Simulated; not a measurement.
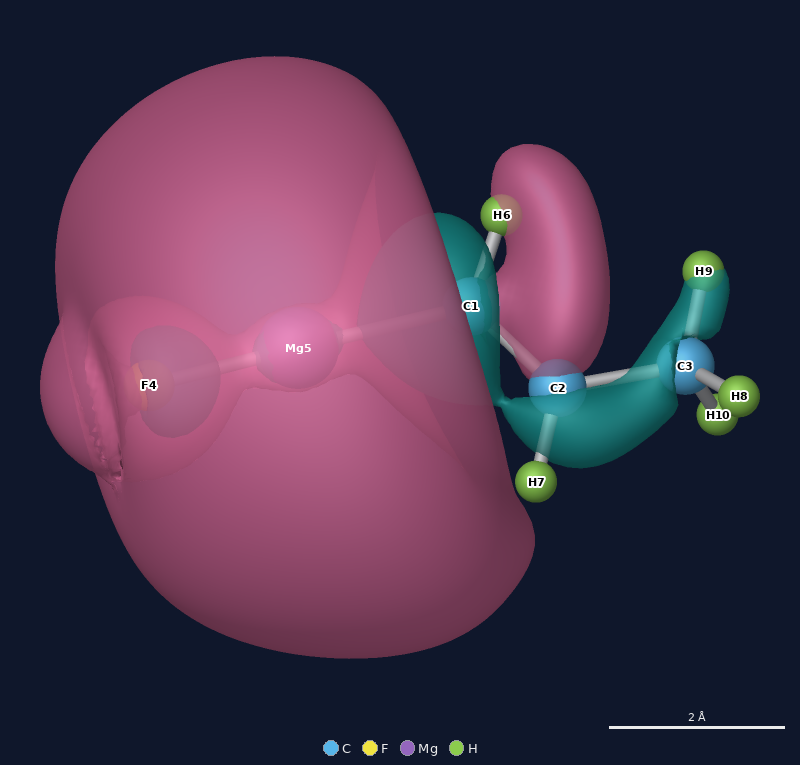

Figure. C$_{3}$H$_{5}$FMg. The LUMO at ±0.04 Å⁻³ᐟ² (teal and pink are the two phases), seen across its widest extent.

Geometry: PBE-D3(BJ)/def2-SVP.

Theory: isolated molecule in a Gaussian basis; Kohn-Sham density functional theory, functional PBE0.

```xyz
10

C    -0.1249    1.5686    0.0746
C    -0.7270    0.7488    0.9734
C    -0.0421   -0.2547    1.8593
F    -2.0984    4.0651   -2.0884
Mg   -1.1747    2.9143   -1.0932
H     0.9796    1.4606    0.0142
H    -1.8292    0.7832    1.1059
H    -0.2380   -0.0424    2.9333
H     1.0548   -0.2598    1.6996
H    -0.4269   -1.2817    1.6754
```

### Where does this orbital lie, and at what energy?

It lies mainly on Mg5 (about 75 %), C1 (about 10 %) and F4 (about 5 %). Its energy is −1.03 eV.

Timing: the run behind this (10 atoms in its input) took 7.8 s on 2 threads of Arm Neoverse V1. The host was shared, and the program was a development build.
